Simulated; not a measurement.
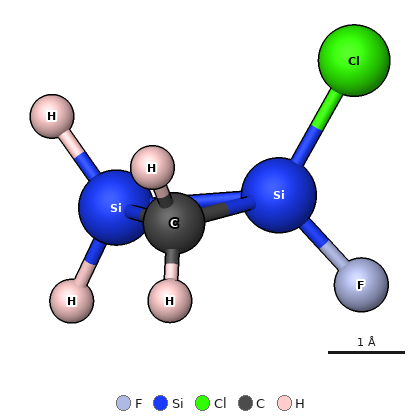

Fig. 1: The input geometry (ball-and-stick view, seen at a tilt).

## Geometry relaxation, with input and output: CH$_{4}$ClFSi$_{2}$

System: CH$_{4}$ClFSi$_{2}$, SMILES F[Si]1(Cl)C[SiH2]1.
Method: RKS PBE0-D4/def2-SVP.

## Output
```
The last accepted step is kept in [file] (removed where the run ends without a failure and the disk answers)
Engine: dft, aarch64-unknown-linux-gnu
Functional definition: PBE0
  parameter a = 0.25
  parameter kappa = 0.804
  parameter beta = 0.06672455060314922
  exchange = (1 - a)*pbe_x(kappa = kappa, mu = beta*pi^2/3) + a*exact_x
  correlation = pbe_c(beta = beta)
1033 factors; integrals over basis functions are off by at most 4.2e-4 eV
mean field evaluation 1: about -32066.7052 eV, gradient 5.0e1 eV
mean field evaluation 2: about -32061.4769 eV, gradient 6.6e1 eV
mean field evaluation 4: about -32072.2851 eV, gradient 2.5e0 eV
mean field evaluation 8: about -32072.3050 eV, gradient 1.7e-1 eV
mean field evaluation 16: about -32072.3051 eV, gradient 2.4e-5 eV
mean field -32072.30508077 eV, -1178.6354723290 hartree, gradient 2.4e-5 eV, S^2 0.000000; 0 other end points of the search recorded, 0 dependent functions left out
the calculation of the forces begins
reference -32072.30510633 eV, -1178.6354732684 hartree; 32, 32 occupied and 70, 70 virtual orbitals, 1033 factors
relax step   1: F+E_penalty+E_count = -32072.51635828 eV  Δ(F+E_penalty+E_count) = +0.000e0 eV  max|allowed force component| = 5.656e-1 eV/Å  Δτ_max = 0.0000 Å  (27 SCF iters, accepted)
these checks for a lower state are left out or cut short: starts, cluster_reference, orbital_swaps, neighbouring_geometries, increment
1033 factors; integrals over basis functions are off by at most 4.2e-4 eV
mean field -32072.31976658 eV, -1178.6360120229 hartree, gradient 7.5e-5 eV, S^2 0.000000; 0 other end points of the search recorded, 0 dependent functions left out
the calculation of the forces begins
reference -32072.31979207 eV, -1178.6360129595 hartree; 32, 32 occupied and 70, 70 virtual orbitals, 1033 factors
relax step   2: F+E_penalty+E_count = -32072.53184153 eV  Δ(F+E_penalty+E_count) = -1.548e-2 eV  max|allowed force component| = 3.196e-1 eV/Å  Δτ_max = 0.0234 Å  (27 SCF iters, accepted)
these checks for a lower state are left out or cut short: starts, cluster_reference, orbital_swaps, neighbouring_geometries, increment
1033 factors; integrals over basis functions are off by at most 4.1e-4 eV
mean field -32072.32218941 eV, -1178.6361010602 hartree, gradient 7.2e-5 eV, S^2 0.000000; 0 other end points of the search recorded, 0 dependent functions left out
the calculation of the forces begins
reference -32072.32221490 eV, -1178.6361019968 hartree; 32, 32 occupied and 70, 70 virtual orbitals, 1033 factors
relax step   3: F+E_penalty+E_count = -32072.53453716 eV  Δ(F+E_penalty+E_count) = -2.696e-3 eV  max|allowed force component| = 4.443e-2 eV/Å  Δτ_max = 0.0116 Å  (27 SCF iters, accepted)
these checks for a lower state are left out or cut short: starts, cluster_reference, orbital_swaps, neighbouring_geometries, increment
1033 factors; integrals over basis functions are off by at most 4.1e-4 eV
mean field evaluation 32: about -32072.3223 eV, gradient 1.5e-5 eV
mean field -32072.32226772 eV, -1178.6361039380 hartree, gradient 1.5e-5 eV, S^2 0.000000; 0 other end points of the search recorded, 0 dependent functions left out
the calculation of the forces begins
reference -32072.32229321 eV, -1178.6361048747 hartree; 32, 32 occupied and 70, 70 virtual orbitals, 1033 factors
relax step   4: F+E_penalty+E_count = -32072.53464886 eV  Δ(F+E_penalty+E_count) = -1.117e-4 eV  max|allowed force component| = 1.736e-2 eV/Å  Δτ_max = 0.0069 Å  (24 SCF iters, accepted)
these checks for a lower state are left out or cut short: starts, cluster_reference, orbital_swaps, neighbouring_geometries, increment
1033 factors; integrals over basis functions are off by at most 4.1e-4 eV
mean field -32072.32232022 eV, -1178.6361058672 hartree, gradient 8.1e-5 eV, S^2 0.000000; 0 other end points of the search recorded, 0 dependent functions left out
the calculation of the forces begins
reference -32072.32234571 eV, -1178.6361068039 hartree; 32, 32 occupied and 70, 70 virtual orbitals, 1033 factors
relax step   5: F+E_penalty+E_count = -32072.53468309 eV  Δ(F+E_penalty+E_count) = -3.423e-5 eV  max|allowed force component| = 2.912e-3 eV/Å  Δτ_max = 0.0025 Å  (21 SCF iters, accepted)
```

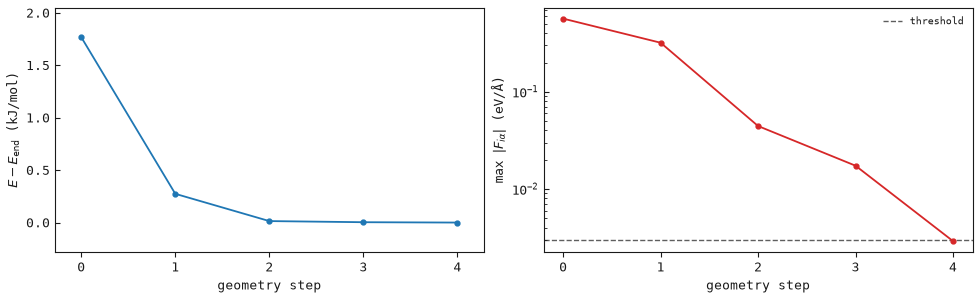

Fig. 2: Progress of the relaxation, step by step (the first geometry is step 0 here and step 1 in the log).

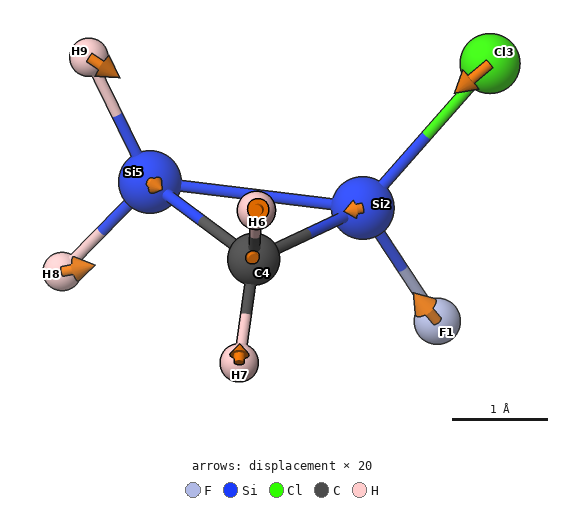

Fig. 3: The starting structure with the displacements as orange arrows, magnified 20 times (ball-and-stick view, seen at a tilt). The two geometries are laid on each other by the best rigid fit. Cl3 moves most after the best rigid fit: 0.025 Å. By element the largest moves are Cl 0.025 Å, F 0.023 Å, H 0.020 Å, Si 0.011 Å, C 0.007 Å. Among the contacts that change: F1–Si2 1.637 → 1.620 Å, Si2–Si5 2.257 → 2.240 Å, Si2–Cl3 2.067 → 2.050 Å, C4–Si5 1.970 → 1.953 Å. The energy falls by 1.77 kJ/mol in 4 geometry steps. The largest force component goes from 0.57 to 0.0029 eV/Å. (Atoms are counted from 1 in the order of the input.)

```
1033 factors; integrals over basis functions are off by at most 4.1e-4 eV
mean field -32072.32232022 eV, -1178.6361058672 hartree, gradient 8.1e-5 eV, S^2 0.000000; 1 other end points of the search recorded, 0 dependent functions left out
the calculation of the forces begins
reference -32072.32234571 eV, -1178.6361068039 hartree; 32, 32 occupied and 70, 70 virtual orbitals, 1033 factors
Total energy: -32072.53470858 eV, -1178.6439109954 hartree
Atom 0 at    -2.455230     0.234325     0.355273 Å, force    -0.000020    -0.001258     0.001854 eV/Å
Atom 1 at    -0.898577     0.011042     0.742458 Å, force    -0.002308     0.001742    -0.001936 eV/Å
Atom 2 at    -0.706251     0.171383     2.777284 Å, force     0.000980    -0.000080    -0.000150 eV/Å
Atom 3 at     0.354370     0.884603    -0.313662 Å, force    -0.001182    -0.002912    -0.000001 eV/Å
Atom 4 at     0.576599    -1.037872    -0.576992 Å, force     0.000766     0.000254     0.000624 eV/Å
Atom 5 at     1.181791     1.432200     0.159159 Å, force    -0.000048     0.001024     0.000310 eV/Å
Atom 6 at    -0.024904     1.424901    -1.194349 Å, force     0.002026     0.001434    -0.000488 eV/Å
Atom 7 at     0.232089    -1.537886    -1.936139 Å, force     0.000112     0.000027    -0.000406 eV/Å
Atom 8 at     1.828512    -1.628996    -0.030232 Å, force    -0.000325    -0.000232     0.000194 eV/Å
Dipole moment:     0.332600    -0.004492    -0.234795 e Å
```

## Trajectory as extended XYZ (Å, eV, eV/Å), 5 frames, from step=1 to step=5
```
9
Properties=species:S:1:pos:R:3:forces:R:3 step=1 energy=-32072.51636
F    -2.4775    0.2382    0.3520    0.5656  -0.0814   0.1734
Si   -0.9056    0.0122    0.7508   -0.2134   0.1202  -0.1064
Cl   -0.7090    0.1729    2.8023   -0.0504  -0.0231  -0.3334
C     0.3559    0.8913   -0.3140   -0.0232  -0.0459   0.0032
Si    0.5789   -1.0479   -0.5790   -0.0113   0.1535   0.0150
H     1.1913    1.4435    0.1576   -0.2014  -0.1367  -0.0973
H    -0.0267    1.4340   -1.2017    0.0818  -0.1329   0.2112
H     0.2376   -1.5484   -1.9514    0.0317   0.0656   0.1950
H     1.8435   -1.6422   -0.0337   -0.1794   0.0807  -0.0608
9
Properties=species:S:1:pos:R:3:forces:R:3 step=2 energy=-32072.53184
F    -2.4644    0.2360    0.3573    0.3196  -0.0534   0.0716
Si   -0.8978    0.0091    0.7446   -0.2230   0.0934  -0.1554
Cl   -0.7083    0.1695    2.7793    0.0050  -0.0034   0.0023
C     0.3567    0.8892   -0.3146   -0.0374  -0.0858   0.0219
Si    0.5791   -1.0413   -0.5785   -0.0143   0.0908   0.0099
H     1.1853    1.4389    0.1583   -0.0496  -0.0380  -0.0265
H    -0.0261    1.4304   -1.1958    0.0262  -0.0388   0.0515
H     0.2320   -1.5436   -1.9390    0.0136   0.0162   0.0438
H     1.8318   -1.6344   -0.0287   -0.0400   0.0188  -0.0190
9
Properties=species:S:1:pos:R:3:forces:R:3 step=3 energy=-32072.53454
F    -2.4551    0.2302    0.3536    0.0391   0.0059   0.0184
Si   -0.8971    0.0130    0.7441   -0.0444  -0.0173  -0.0384
Cl   -0.7068    0.1699    2.7786    0.0010   0.0079   0.0078
C     0.3552    0.8859   -0.3137   -0.0058  -0.0083   0.0047
Si    0.5759   -1.0362   -0.5772   -0.0030  -0.0105   0.0179
H     1.1833    1.4328    0.1579    0.0073   0.0095   0.0023
H    -0.0236    1.4237   -1.1957   -0.0045   0.0151  -0.0033
H     0.2305   -1.5368   -1.9353   -0.0018  -0.0004  -0.0098
H     1.8261   -1.6289   -0.0296    0.0121  -0.0019   0.0003
9
Properties=species:S:1:pos:R:3:forces:R:3 step=4 energy=-32072.53465
F    -2.4549    0.2368    0.3557   -0.0097  -0.0075  -0.0034
Si   -0.8988    0.0099    0.7420    0.0006   0.0174   0.0083
Cl   -0.7065    0.1717    2.7766    0.0024  -0.0036   0.0040
C     0.3541    0.8839   -0.3135   -0.0020  -0.0087   0.0005
Si    0.5767   -1.0385   -0.5768    0.0065   0.0045  -0.0067
H     1.1812    1.4316    0.1594    0.0026   0.0021   0.0018
H    -0.0258    1.4245   -1.1936    0.0023   0.0014  -0.0041
H     0.2327   -1.5381   -1.9360   -0.0014  -0.0027  -0.0034
H     1.8296   -1.6282   -0.0310   -0.0014  -0.0030   0.0030
9
Properties=species:S:1:pos:R:3:forces:R:3 step=5 energy=-32072.53468
F    -2.4552    0.2343    0.3553    0.0000  -0.0013   0.0019
Si   -0.8986    0.0110    0.7425   -0.0023   0.0017  -0.0019
Cl   -0.7063    0.1714    2.7773    0.0010  -0.0001  -0.0001
C     0.3544    0.8846   -0.3137   -0.0012  -0.0029   0.0000
Si    0.5766   -1.0379   -0.5770    0.0008   0.0003   0.0006
H     1.1818    1.4322    0.1592    0.0000   0.0010   0.0003
H    -0.0249    1.4249   -1.1943    0.0020   0.0014  -0.0005
H     0.2321   -1.5379   -1.9361    0.0001   0.0000  -0.0004
H     1.8285   -1.6290   -0.0302   -0.0003  -0.0002   0.0002
```

The run was set up as follows.

## Input
```yaml
crystal:
  periodic: [false, false, false]
  atoms:
    - { symbol: F, position_ang: [-2.477536, 0.238224, 0.35199] }
    - { symbol: Si, position_ang: [-0.905622, 0.012249, 0.750762] }
    - { symbol: Cl, position_ang: [-0.708999, 0.172935, 2.802348] }
    - { symbol: C, position_ang: [0.355854, 0.89129, -0.313993] }
    - { symbol: Si, position_ang: [0.578914, -1.047886, -0.579028] }
    - { symbol: H, position_ang: [1.191315, 1.443494, 0.157639] }
    - { symbol: H, position_ang: [-0.02666, 1.434013, -1.201742] }
    - { symbol: H, position_ang: [0.237612, -1.548443, -1.951432] }
    - { symbol: H, position_ang: [1.843522, -1.642176, -0.033744] }
basis:
  gaussian: { orbitals: def2-SVP }
hamiltonian:
  xc: pbe0
  dispersion: d4
output:
  forces: true
relax:
  f_tol: 0.003
  max_steps: 120
```

Launch command:
```bash
dft run input.yaml --threads 1 --pin off --max-ram 2560MiB --backend cpu --events-out ev --progress --plain --runs-dir out
```

## Key numbers

```tsv
quantity	value
outcome	converged
total energy	−32072.5347 eV
mean-field energy	−32072.3223 eV
largest force (length of the vector) at the end	0.003 eV/Å
hardware	1 thread of Arm Neoverse V1, 24 GiB of memory available, shared host
wall time	30 s
peak memory	0.22 GiB
```
